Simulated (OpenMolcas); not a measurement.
# C6H12O2 (methyl valerate), step by step

Wanted: the energy (HF/ANO-XS-VDZ), then a single-point energy (CASSCF(4,4)/ANO-XS-VDZ), then a single-point energy (CASPT2(4,4)/ANO-XS-VDZ) of C6H12O2 (methyl valerate). 

The results are computed with OpenMolcas 26.06.

### Step 1. The structure to begin with

C6H12O2: 20 atoms, total charge 0, spin state singlet. As SMILES, `CCCCC(=O)OC`. The shape is that of a GFN2-xTB optimisation. This is one conformer, not always the lowest.

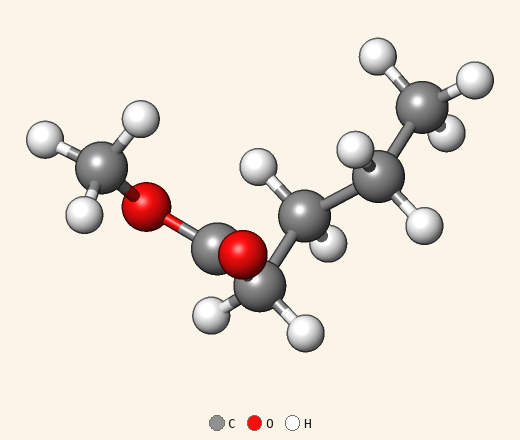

The structure, seen from a chosen angle (carbon grey, oxygen red, hydrogen white).

### Step 2. The energy at HF/ANO-XS-VDZ (DKH2, RICD fitting) (run 1)

struct.xyz reads:

```xyz
20

C      2.429540    -1.049530     1.189230
C      0.988970    -0.553820     1.220430
C      0.135700    -1.242420     0.157830
C     -1.318480    -0.754470     0.174540
C     -1.396310     0.702120    -0.215220
O     -1.581770     1.621540     0.537090
O     -1.219310     0.854630    -1.535000
C     -1.245480     2.188600    -2.022190
H      2.883990    -0.845010     0.222110
H      3.019870    -0.555440     1.956860
H      2.467760    -2.122710     1.364370
H      0.559300    -0.745500     2.206020
H      0.970260     0.525880     1.060550
H      0.143460    -2.320610     0.332600
H      0.560430    -1.060180    -0.831580
H     -1.903620    -1.333950    -0.540200
H     -1.740420    -0.866810     1.173450
H     -2.191490     2.667830    -1.762210
H     -0.428550     2.768170    -1.587390
H     -1.133850     2.121690    -3.101280
```

step1.inp reads:

```
>>> EXPORT MOLCAS_PRINT=2

&GATEWAY
 Coord
 struct.xyz
 Basis
 ANO-XS-VDZ
 Group
 NoSym
 RICD

&SEWARD
 Relativistic
 R02E00

&SCF
 PrOrbitals
 1 1
```

Command:

```bash
$ export MOLCAS_MEM=1860
$ pymolcas step1.inp > step1.log
```

Log:

```text
--- Start Module: gateway ---
[...]
--- Stop Module: gateway /rc=_RC_ALL_IS_WELL_ ---
--- Start Module: seward ---
[...]
      Basis functions           96
--- Stop Module: seward /rc=_RC_ALL_IS_WELL_ ---
--- Start Module: scf ---
[...]
       Convergence after  13 Iterations
[...]
::    Total SCF energy                               -383.9465197763
[...]
      Total spin, S                                     0.0000000000
[...]
      Total electronic charge=   64.000000
      Total            charge=   -0.000000
[...]
      Dipole Moment (debye):
      Origin of the operator (angstrom)=   -0.4001    0.2525   -0.0811
                   X=  5.8779E-01               Y= -1.0172E+00               Z= -1.5879E+00           Total=  1.9753E+00
      Quadrupole Moment (debye*angstrom):
[...]
--- Stop Module: scf /rc=_RC_ALL_IS_WELL_ ---
[...]
```

Wall time 3.9 s (1 thread of Intel Xeon Platinum 8375C at 2.90GHz (Ice Lake), shared host); peak memory 0.082 GiB.

### Step 3. The energy at CASSCF(4,4)/ANO-XS-VDZ (DKH2, RICD fitting) (run 2)

struct.xyz is that of step 2.

step2.input reads:

```
* C6H12O2 CASSCF
&GATEWAY
Coord=struct.xyz
Basis=ANO-XS-VDZ
Group=NoSym
RICD
&SEWARD
Relativistic=R02E00
&RASSCF
FileOrb=$CurrDir/step1.ScfOrb
Spin=1
Nactel=4 0 0
Inactive=30
Ras2=4
OrbListing=Nothing
```

Command:

```bash
$ export MOLCAS_MEM=1860
$ pymolcas step2.input > step2.log
```

Log:

```text
--- Start Module: gateway ---
[...]
--- Stop Module: gateway /rc=_RC_ALL_IS_WELL_ ---
--- Start Module: seward ---
[...]
      Basis functions           96
--- Stop Module: seward /rc=_RC_ALL_IS_WELL_ ---
--- Start Module: rasscf ---
[...]
      Number of active orbitals                  4
[...]
      Spin quantum number                      0.0
[...]
      Active orbitals                            4
[...]
      Number of CSFs                            20
[...]
      Number of root(s) required                 1
[...]
      Convergence after 33 iterations
[...]
      printout of CI-coefficients larger than  0.05 for root  1
      energy=    -384.015319
      conf/sym  1111     Coeff  Weight
             1  2200  -0.98056 0.96150
             8  2002   0.06460 0.00417
            10  udud   0.08005 0.00641
            12  0220   0.14798 0.02190
            15  uudd  -0.07201 0.00518
      Natural orbitals and occupation numbers for root  1
      sym 1:   1.943275   1.978909   0.056650   0.021166
      ************************************************************************************************************************
      *                                                    Final results                                                     *
[...]
::    RASSCF root number  1 Total energy:   -384.01531927
[...]
      Total electronic charge=   64.000000
      Total            charge=   -0.000000
[...]
      Dipole Moment (debye):
      Origin of the operator (angstrom)=   -0.4001    0.2525   -0.0811
                   X=  4.5399E-01               Y= -6.3334E-01               Z= -1.2200E+00           Total=  1.4476E+00
      Quadrupole Moment (debye*angstrom):
[...]
--- Stop Module: rasscf /rc=_RC_ALL_IS_WELL_ ---
[...]
```

Wall time 8.7 s (1 thread of Intel Xeon Platinum 8375C at 2.90GHz (Ice Lake), shared host); peak memory 0.082 GiB.

### Step 4. A single-point energy at CASPT2(4,4)/ANO-XS-VDZ (DKH2, RICD fitting, ipea shift 0.25 Eh, pt2 variant SS) (run 3)

struct.xyz is that of step 3.

step3.input reads:

```
&gateway
 coord = struct.xyz
 basis = ANO-XS-VDZ
 group = NoSym
 ricd

&seward
 relativistic = R02E00

&rasscf
 fileorb = $CurrDir/step2.RasOrb
 spin = 1
 nactel = 4 0 0
 inactive = 30
 ras2 = 4
 orblisting = Nothing

&caspt2
 imaginary = 0.2
```

Command:

```bash
$ export MOLCAS_MEM=1860
$ pymolcas step3.input > step3.log
```

Log:

```text
--- Start Module: gateway ---
[...]
--- Stop Module: gateway /rc=_RC_ALL_IS_WELL_ ---
[...]
      Basis functions           96
[...]
--- Start Module: rasscf ---
[...]
      Number of active orbitals                  4
[...]
      Spin quantum number                      0.0
[...]
      Active orbitals                            4
[...]
      Number of CSFs                            20
[...]
      Number of root(s) required                 1
[...]
      Convergence after  4 iterations
[...]
      printout of CI-coefficients larger than  0.05 for root  1
      energy=    -384.015319
      conf/sym  1111     Coeff  Weight
             1  2200  -0.98056 0.96150
             8  2002   0.06460 0.00417
            10  udud   0.08005 0.00641
            12  0220   0.14798 0.02190
            15  uudd  -0.07200 0.00518
      Natural orbitals and occupation numbers for root  1
      sym 1:   1.943275   1.978909   0.056651   0.021166
      ************************************************************************************************************************
      *                                                    Final results                                                     *
[...]
::    RASSCF root number  1 Total energy:   -384.01531928
[...]
      Total electronic charge=   64.000000
      Total            charge=   -0.000000
[...]
      Dipole Moment (debye):
      Origin of the operator (angstrom)=   -0.4001    0.2525   -0.0811
                   X=  4.5397E-01               Y= -6.3330E-01               Z= -1.2198E+00           Total=  1.4474E+00
      Quadrupole Moment (debye*angstrom):
[...]
--- Stop Module: rasscf /rc=_RC_ALL_IS_WELL_ ---
[...]
      E2 (Variational):          -0.6922046346
      Total energy:            -384.7075239097
[...]
      Reference weight:           0.80057
[...]
::    CASPT2 Root  1     Total energy:   -384.70752391
[...]
```

Wall time 6 s (1 thread of Intel Xeon Platinum 8375C at 2.90GHz (Ice Lake), shared host); peak memory 0.082 GiB.

### Step 5. Outcome

| quantity | value |
| --- | --- |
| run 1, HF/ANO-XS-VDZ: total energy | -383.94652 Eh |
| run 1, HF/ANO-XS-VDZ: dipole moment | 1.98 D |
| run 1, HF/ANO-XS-VDZ: HOMO energy | -11.89 eV |
| run 1, HF/ANO-XS-VDZ: LUMO energy | 4.64 eV |
| run 1, HF/ANO-XS-VDZ: HOMO–LUMO gap | 16.52 eV |
| run 2, CASSCF(4,4)/ANO-XS-VDZ: total energy | -384.01532 Eh |
| run 2, CASSCF(4,4)/ANO-XS-VDZ: dipole moment (CASSCF density) | 1.45 D |
| run 3, CASPT2(4,4)/ANO-XS-VDZ: total energy | -384.70752 Eh |
| run 3, CASPT2(4,4)/ANO-XS-VDZ: dipole moment (CASSCF density) | 1.45 D |

What this shows: Mulliken charges (run 2, CASSCF(4,4)/ANO-XS-VDZ) run from -0.60 on O7 to +0.53 on C5; they depend strongly on the basis. Mulliken charges (run 3, CASPT2(4,4)/ANO-XS-VDZ) of the CASSCF density run from -0.60 on O7 to +0.53 on C5; they depend strongly on the basis.
